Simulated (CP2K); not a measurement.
# The C K edge of propylene carbonate in the gas phase

The C K edge of one free molecule of propylene carbonate (C₄H₆O₃), computed by linear-response time-dependent DFT in CP2K (PBE with 45 % exact exchange, aug-cc-pVDZ basis) at a relaxed geometry; the core level is corrected by the GW2X method. Each line is drawn as a Gaussian of 0.6 eV full width. Dashed lines mark the ionisation thresholds that lie within the plot.

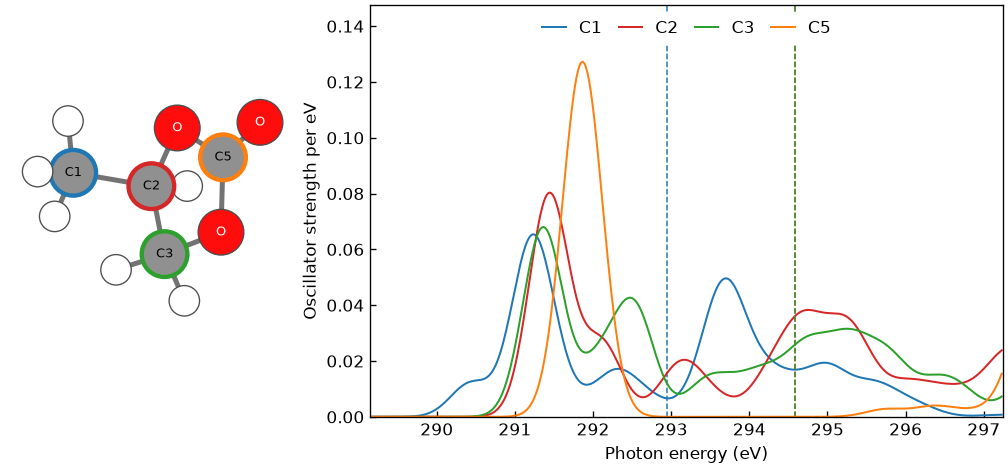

The first maxima lie at 291.2 eV for C1 (bonded to C and three H), 291.4 eV for C3 (bonded to C, O and two H), 291.4 eV for C2 (bonded to two C, O and H) and 291.9 eV for C5 (bonded to three O). The level of C5 is the deepest: its ionisation energy, 297.7 eV, exceeds that of C1 by 4.8 eV. C 1s lines computed in this way lie anywhere from about right to 2.5 eV too high, depending on the molecule; vibrations are left out. Above the threshold the continuum is cut into single lines by the finite basis, so their positions mean little.

Measured cost: 47 s on 2 threads of Arm Neoverse V1, shared host (CP2K, core-level spectrum, PBEh(45%), all-electron, C4H6O3, 13 atoms, basis aug-cc-pVDZ).
